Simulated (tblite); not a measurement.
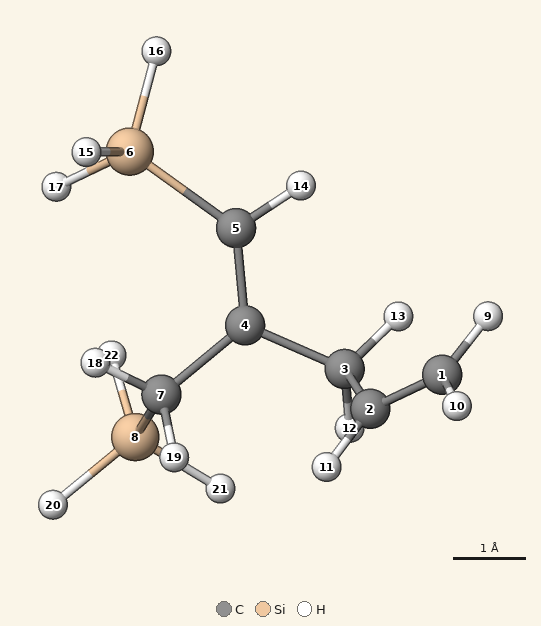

**Figure 1.** The structure as given in the input (ball-and-stick view, seen at a tilt; atoms are numbered from 1 in the order of the input).

C6H14Si2: geometry relaxation (part 1 of 2)

- system: C6H14Si2
- method: GFN2-xTB geometry optimisation, gas phase (tblite 0.8.0)

It belongs to a series of runs on one base structure; here: H on C replaced by allyl.

## Input file
```
{"job": {"kind": "relax", "xc": "GFN2-xTB", "basis": "xTB"}, "charge": 0, "multiplicity": 1}
C     -3.070200    -1.500300    -0.721000
C     -2.221400    -0.474900    -0.852300
C     -0.741600    -0.644900    -1.130400
C      0.112100    -0.119300     0.002200
C      0.581400    -1.003400     0.934800
Si     1.612100    -0.740900     2.415100
C      0.354900     1.381100     0.033900
Si     1.689500     2.034400    -1.114400
H     -2.755200    -2.533600    -0.817200
H     -4.132500    -1.314800    -0.507300
H     -2.592900     0.534800    -0.738000
H     -0.514500    -0.113000    -2.059900
H     -0.523000    -1.694000    -1.325300
H      0.336300    -2.054400     0.817900
H      0.765400    -0.298400     3.556900
H      2.295300    -2.007200     2.789500
H      2.639900     0.307700     2.159400
H      0.603100     1.705400     1.050800
H     -0.586600     1.894400    -0.191600
H      1.793600     3.507800    -0.979800
H      1.339000     1.719300    -2.526400
H      3.004700     1.433700    -0.797900
```

The first line tells a small driver script what to run in tblite; the rest is the geometry in Å.

Hardware: 1 CPU thread, shared host.

Launched with:
```bash
OMP_NUM_THREADS=1 python <driver script> task.json out
```

## The program's output
```
step      E/eV     max force
  0    -636.05341    2.319
  1    -636.14628    1.377
  2    -636.18009    0.400
  3    -636.19306    0.324
  4    -636.20786    0.289
  5    -636.21680    0.309
  6    -636.22508    0.186
  7    -636.22915    0.146
  8    -636.23152    0.097
  9    -636.23373    0.097
 10    -636.23577    0.127
 11    -636.23778    0.136
 12    -636.24008    0.121
 13    -636.24284    0.132
 14    -636.24549    0.101
 15    -636.24743    0.079
 16    -636.24887    0.082
 17    -636.25032    0.093
 18    -636.25173    0.090
 19    -636.25271    0.054
 20    -636.25339    0.053
 21    -636.25413    0.075
 22    -636.25524    0.110
 23    -636.25657    0.104
 24    -636.25765    0.068
 25    -636.25836    0.062
 26    -636.25900    0.071
 27    -636.25976    0.087
 28    -636.26047    0.068
 29    -636.26096    0.054
 30    -636.26129    0.051
 31    -636.26164    0.052
 32    -636.26204    0.052
 33    -636.26235    0.040
 34    -636.26252    0.036
 35    -636.26267    0.033
 36    -636.26288    0.047
 37    -636.26314    0.046
 38    -636.26336    0.033
 39    -636.26353    0.027
 40    -636.26369    0.030
 41    -636.26394    0.040
 42    -636.26431    0.058
 43    -636.26474    0.061
 44    -636.26514    0.050
 45    -636.26548    0.042
 46    -636.26581    0.042
 47    -636.26614    0.041
 48    -636.26643    0.037
 49    -636.26666    0.030
 50    -636.26684    0.029
 51    -636.26699    0.024
 52    -636.26713    0.025
 53    -636.26728    0.030
 54    -636.26744    0.031
 55    -636.26762    0.030
 56    -636.26781    0.036
 57    -636.26801    0.040
 58    -636.26822    0.035
 59    -636.26845    0.039
 60    -636.26866    0.037
 61    -636.26889    0.043
 62    -636.26915    0.056
 63    -636.26946    0.049
 64    -636.26973    0.036
 65    -636.26990    0.022
 66    -636.27001    0.022
 67    -636.27011    0.023
 68    -636.27022    0.026
 69    -636.27034    0.021
 70    -636.27045    0.021
 71    -636.27056    0.024
 72    -636.27066    0.020
 73    -636.27074    0.016
 74    -636.27079    0.015
 75    -636.27084    0.014
 76    -636.27089    0.015
 77    -636.27094    0.016
 78    -636.27100    0.016
 79    -636.27105    0.017
 80    -636.27111    0.019
 81    -636.27116    0.016
 82    -636.27121    0.014
 83    -636.27124    0.012
 84    -636.27128    0.015
 85    -636.27134    0.017
 86    -636.27140    0.022
 87    -636.27148    0.026
 88    -636.27156    0.022
 89    -636.27165    0.028
 90    -636.27175    0.023
 91    -636.27185    0.024
 92    -636.27196    0.026
 93    -636.27208    0.025
 94    -636.27221    0.025
 95    -636.27233    0.022
 96    -636.27242    0.029
 97    -636.27250    0.028
 98    -636.27258    0.019
 99    -636.27266    0.023
100    -636.27274    0.020
101    -636.27280    0.021
102    -636.27285    0.018
103    -636.27289    0.014
104    -636.27295    0.014
105    -636.27299    0.013
106    -636.27303    0.014
107    -636.27307    0.019
108    -636.27311    0.017
109    -636.27317    0.018
110    -636.27323    0.020
111    -636.27329    0.020
112    -636.27335    0.022
113    -636.27341    0.020
114    -636.27346    0.016
115    -636.27351    0.014
116    -636.27355    0.013
117    -636.27359    0.013
118    -636.27363    0.017
119    -636.27368    0.014
120    -636.27371    0.012
121    -636.27372    0.007
```

## Trajectory as extended XYZ (Å, eV, eV/Å), 10 of the 122 frames kept, from step=0 to step=121
```
22
Properties=species:S:1:pos:R:3:forces:R:3 step=0 energy=-636.05341
C    -3.0702   -1.5003   -0.7210    0.0910   0.8350   0.0340
C    -2.2214   -0.4749   -0.8523   -0.2540  -1.0350   0.1650
C    -0.7416   -0.6449   -1.1304   -0.3260   0.3120  -0.2090
C     0.1121   -0.1193    0.0022    0.5260  -0.6690   1.0520
C     0.5814   -1.0034    0.9348   -1.0090   0.9020  -1.8830
Si    1.6121   -0.7409    2.4151    0.9020   0.6110   1.1830
C     0.3549    1.3811    0.0339   -0.7030  -0.7250   0.6860
Si    1.6895    2.0344   -1.1144    0.6760   0.1320  -0.6990
H    -2.7552   -2.5336   -0.8172   -0.0980   0.2890   0.0220
H    -4.1325   -1.3148   -0.5073    0.6650  -0.2270  -0.1550
H    -2.5929    0.5348   -0.7380    0.1370   0.0010  -0.0220
H    -0.5145   -0.1130   -2.0599    0.0610   0.2100   0.0660
H    -0.5230   -1.6940   -1.3253   -0.0510  -0.1110   0.2010
H     0.3363   -2.0544    0.8179   -0.2240   0.0960  -0.3510
H     0.7654   -0.2984    3.5569    0.2070  -0.1040  -0.2080
H     2.2953   -2.0072    2.7895   -0.1780   0.3030  -0.1120
H     2.6399    0.3077    2.1594   -0.2060  -0.2730   0.1210
H     0.6031    1.7054    1.0508    0.0580  -0.2540  -0.0400
H    -0.5866    1.8944   -0.1916    0.0300  -0.1450  -0.1430
H     1.7936    3.5078   -0.9798   -0.0890  -0.3130   0.0050
H     1.3390    1.7193   -2.5264    0.0870   0.0760   0.3360
H     3.0047    1.4337   -0.7979   -0.3030   0.0870  -0.0490
22
Properties=species:S:1:pos:R:3:forces:R:3 step=13 energy=-636.24284
C    -3.0515   -1.4775   -0.7167   -0.0270  -0.0060   0.0230
C    -2.2086   -0.4716   -0.8423    0.0830   0.0330  -0.0520
C    -0.7498   -0.6281   -1.1455    0.1280   0.0320   0.0000
C     0.1010   -0.1330    0.0033   -0.0320   0.0630   0.0590
C     0.5706   -1.0006    0.9012    0.0110   0.0160  -0.0440
Si    1.6224   -0.6793    2.4197   -0.0130  -0.0230  -0.0290
C     0.3272    1.3424    0.0577   -0.0460  -0.0620   0.0620
Si    1.6924    1.9867   -1.1241   -0.0830  -0.0440   0.0880
H    -2.7349   -2.5015   -0.8233    0.0050  -0.0150  -0.0210
H    -4.0945   -1.3210   -0.5039   -0.0360  -0.0090   0.0300
H    -2.5531    0.5471   -0.7244   -0.0160   0.0200   0.0150
H    -0.5016   -0.0573   -2.0430   -0.0320   0.0520  -0.0540
H    -0.5249   -1.6790   -1.3300   -0.0500  -0.0450  -0.0440
H     0.3093   -2.0423    0.7337    0.0600   0.0340   0.0510
H     0.7942   -0.2637    3.5579   -0.0220   0.0440  -0.0140
H     2.2738   -1.9453    2.7642    0.0230  -0.0230   0.0110
H     2.6639    0.3291    2.1983   -0.0200   0.0240  -0.0330
H     0.5855    1.6292    1.0797    0.0220   0.0090  -0.0650
H    -0.6056    1.8578   -0.1921    0.0670  -0.0400  -0.0040
H     1.7448    3.4420   -0.9583    0.0160  -0.0050  -0.0020
H     1.3437    1.6970   -2.5196    0.0100  -0.0330   0.0310
H     2.9854    1.3883   -0.7935   -0.0480  -0.0210  -0.0070
22
Properties=species:S:1:pos:R:3:forces:R:3 step=27 energy=-636.25976
C    -3.0354   -1.4615   -0.7140    0.0190   0.0260  -0.0030
C    -2.1937   -0.4539   -0.8524   -0.0450  -0.0310   0.0160
C    -0.7364   -0.6087   -1.1702   -0.0790  -0.0080  -0.0360
C     0.0946   -0.1465    0.0037    0.0120  -0.0530  -0.0130
C     0.5913   -1.0160    0.8831    0.0070  -0.0140  -0.0030
Si    1.6232   -0.6522    2.4033    0.0100  -0.0230   0.0110
C     0.2994    1.3243    0.0873    0.0210   0.0310  -0.0070
Si    1.6688    1.9442   -1.0932   -0.0060   0.0070   0.0270
H    -2.7231   -2.4840   -0.8558   -0.0060   0.0200   0.0220
H    -4.0711   -1.3110   -0.4575    0.0170  -0.0010  -0.0280
H    -2.5369    0.5639   -0.7116    0.0080  -0.0290   0.0210
H    -0.4948    0.0030   -2.0435    0.0030  -0.0220  -0.0180
H    -0.5290   -1.6557   -1.4000    0.0310   0.0240   0.0130
H     0.3761   -2.0650    0.7128   -0.0050  -0.0100  -0.0290
H     0.7768   -0.1959    3.5147    0.0130   0.0120  -0.0240
H     2.2839   -1.9050    2.7870   -0.0050   0.0370   0.0140
H     2.6491    0.3649    2.1446    0.0020  -0.0040   0.0030
H     0.5635    1.6069    1.1045    0.0070   0.0190   0.0530
H    -0.6310    1.8360   -0.1608   -0.0240   0.0310  -0.0170
H     1.7524    3.4007   -0.9441    0.0160  -0.0350  -0.0140
H     1.3232    1.6262   -2.4828    0.0060   0.0160   0.0070
H     2.9386    1.3048   -0.7558   -0.0010   0.0040   0.0060
22
Properties=species:S:1:pos:R:3:forces:R:3 step=40 energy=-636.26369
C    -3.0378   -1.4640   -0.7125   -0.0220  -0.0130   0.0030
C    -2.1970   -0.4568   -0.8461    0.0010   0.0060   0.0000
C    -0.7434   -0.6057   -1.1762    0.0180   0.0080   0.0180
C     0.0933   -0.1477   -0.0030   -0.0040   0.0160   0.0040
C     0.6048   -1.0238    0.8620    0.0200  -0.0040  -0.0180
Si    1.6273   -0.6466    2.3869   -0.0050   0.0240  -0.0160
C     0.2895    1.3261    0.1010   -0.0150  -0.0120   0.0080
Si    1.6728    1.9330   -1.0694   -0.0040  -0.0070  -0.0010
H    -2.7284   -2.4866   -0.8525    0.0100  -0.0050  -0.0130
H    -4.0734   -1.3114   -0.4628   -0.0270  -0.0020   0.0140
H    -2.5370    0.5590   -0.6914   -0.0170   0.0040  -0.0020
H    -0.5106    0.0087   -2.0502    0.0040  -0.0090   0.0000
H    -0.5279   -1.6498   -1.4096    0.0040   0.0060   0.0000
H     0.4050   -2.0724    0.6705    0.0060  -0.0090   0.0150
H     0.7684   -0.1532    3.4713   -0.0010   0.0020   0.0010
H     2.2907   -1.8793    2.8203   -0.0180  -0.0010  -0.0060
H     2.6534    0.3674    2.1165    0.0170  -0.0070  -0.0020
H     0.5406    1.6001    1.1257    0.0090  -0.0010  -0.0160
H    -0.6379    1.8424   -0.1535    0.0070  -0.0060  -0.0170
H     1.7838    3.3876   -0.9423    0.0070   0.0000   0.0190
H     1.3216    1.6175   -2.4587    0.0140   0.0040   0.0080
H     2.9318    1.2748   -0.7269   -0.0050   0.0070   0.0030
22
Properties=species:S:1:pos:R:3:forces:R:3 step=54 energy=-636.26744
C    -3.0575   -1.4787   -0.7117    0.0180   0.0120  -0.0030
C    -2.2196   -0.4664   -0.8343   -0.0070  -0.0060   0.0150
C    -0.7649   -0.6072   -1.1728   -0.0270  -0.0140  -0.0080
C     0.0879   -0.1475   -0.0133   -0.0170  -0.0140   0.0080
C     0.6354   -1.0206    0.8326    0.0100   0.0010  -0.0160
Si    1.6456   -0.6196    2.3579   -0.0030  -0.0150   0.0120
C     0.2763    1.3251    0.0981    0.0080   0.0150  -0.0130
Si    1.6920    1.9248   -1.0370    0.0010   0.0140   0.0090
H    -2.7404   -2.4974   -0.8666   -0.0100   0.0060  -0.0010
H    -4.0948   -1.3358   -0.4573    0.0270  -0.0020  -0.0020
H    -2.5662    0.5459   -0.6685    0.0060   0.0000   0.0020
H    -0.5426    0.0041   -2.0527    0.0020  -0.0050   0.0110
H    -0.5510   -1.6518   -1.4047    0.0160  -0.0020  -0.0160
H     0.4624   -2.0732    0.6388   -0.0200  -0.0010   0.0050
H     0.7720   -0.0717    3.4034    0.0060   0.0170   0.0170
H     2.2504   -1.8633    2.8415    0.0020   0.0020   0.0030
H     2.7111    0.3537    2.0906    0.0060  -0.0100  -0.0130
H     0.5103    1.5996    1.1261   -0.0040  -0.0020   0.0080
H    -0.6426    1.8440   -0.1779   -0.0100   0.0010  -0.0140
H     1.8254    3.3743   -0.8773   -0.0020   0.0040   0.0010
H     1.3628    1.6316   -2.4355    0.0060   0.0040  -0.0030
H     2.9375    1.2491   -0.6802   -0.0090  -0.0050   0.0010
```

The GFN2-xTB geometry optimisation behind this (22 atoms in its input) took 1.1 s on one thread of Arm Neoverse V1, with a peak memory of 0.18 GiB. The machine was shared with other jobs.
